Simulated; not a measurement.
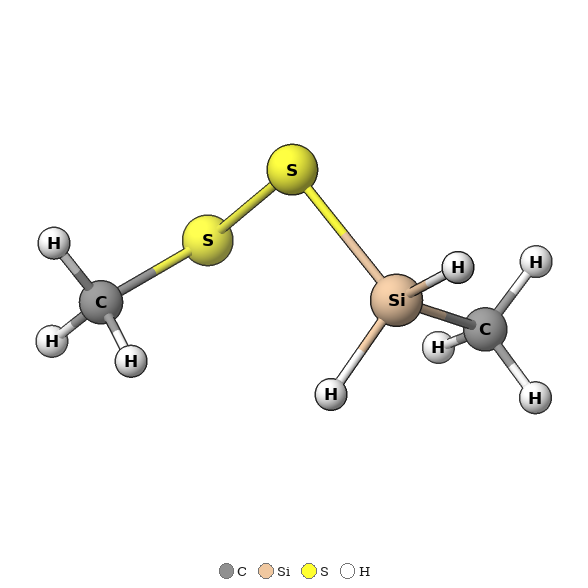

The picture shows the input geometry.

Input file:

```yaml
crystal:
  periodic: [false, false, false]
  atoms:
    - {symbol: C, position_ang: [-1.936500, 1.002326, 0.794818]}
    - {symbol: Si, position_ang: [-0.283443, 1.360429, 0.018557]}
    - {symbol: S, position_ang: [1.327978, 0.428709, 1.091607]}
    - {symbol: S, position_ang: [0.782969, -1.523052, 0.724138]}
    - {symbol: C, position_ang: [1.668527, -1.876233, -0.802981]}
    - {symbol: H, position_ang: [-1.978674, 1.396685, 1.811944]}
    - {symbol: H, position_ang: [-2.109845, -0.074973, 0.830738]}
    - {symbol: H, position_ang: [-2.737554, 1.461731, 0.209367]}
    - {symbol: H, position_ang: [0.027802, 2.816446, 0.048579]}
    - {symbol: H, position_ang: [-0.248285, 0.884881, -1.390669]}
    - {symbol: H, position_ang: [1.334002, -1.221714, -1.607543]}
    - {symbol: H, position_ang: [1.429775, -2.911748, -1.057286]}
    - {symbol: H, position_ang: [2.743549, -1.778288, -0.656469]}
basis:
  gaussian: {orbitals: "6-31G*"}
hamiltonian: {xc: {name: revPBE}, dispersion: d3bjatm}
md: {timestep: 0.5 fs, n_steps: 50, ensemble: nve, temperature: 700, initial_velocities: maxwell_boltzmann, seed: 74}
```

It was started with:

```sh
dft run in.yaml --threads 2 --pin off --events-out ev --progress --plain --max-ram 32768MiB --backend cpu
```

What the program printed (its end):

```
mean field -31745.56146499 eV, -1166.6278659240 hartree, gradient 1.5e-5 eV, S^2 0.000000; 1 other end points of the search recorded, 0 dependent functions left out
the calculation of the forces begins
reference -31745.56150778 eV, -1166.6278674966 hartree; 33, 33 occupied and 70, 70 virtual orbitals, 1320 factors
md step    50: t =    25.00 fs  T =   375.3 K  F+E_penalty+E_count = -31746.41721380 eV  E_kin = 0.533624 eV  conserved = -31745.88358998 eV  (30 SCF iters)
Total energy: -31746.41725659 eV, -1166.6593156851 hartree
Atom 0 at    -1.941730     1.142219     0.849541 Å, force     1.641587    -0.222202     1.341661 eV/Å
Atom 1 at    -0.257755     1.362020    -0.020651 Å, force    -1.227895     0.378456    -1.946042 eV/Å
Atom 2 at     1.253340     0.419925     1.126434 Å, force     0.735993    -0.242102     0.441750 eV/Å
Atom 3 at     0.804952    -1.610617     0.741658 Å, force     0.513206     0.025117    -0.458704 eV/Å
Atom 4 at     1.740067    -1.813522    -0.878935 Å, force    -1.762099    -0.702024    -1.526582 eV/Å
Atom 5 at    -1.960299     1.823747     1.712136 Å, force    -0.243764     0.234855     0.059532 eV/Å
Atom 6 at    -2.005490     0.132566     1.294256 Å, force     0.190098    -0.100033    -0.183396 eV/Å
Atom 7 at    -2.796609     1.267604     0.244754 Å, force    -1.293430     0.453424    -1.097037 eV/Å
Atom 8 at     0.194632     2.844348    -0.276364 Å, force    -0.305528    -0.909750     0.367076 eV/Å
Atom 9 at    -0.448330     0.704977    -1.460656 Å, force     0.444127     0.458230     1.077912 eV/Å
Atom 10 at     0.946870    -1.631540    -1.777782 Å, force     1.898174    -0.377531     1.811671 eV/Å
Atom 11 at     2.137868    -2.886412    -0.935541 Å, force    -0.451916     1.202855     0.073042 eV/Å
Atom 12 at     2.560990    -1.076323    -0.931667 Å, force    -0.138553    -0.199295     0.039117 eV/Å
Dipole moment:    -0.113029    -0.030127    -0.265739 e Å
```

The calculation finished and met its thresholds.

The calculation behind this (13 atoms in its input) took 1.7 min on 2 threads of AMD EPYC 7R13. The host was shared, and the program was a development build.
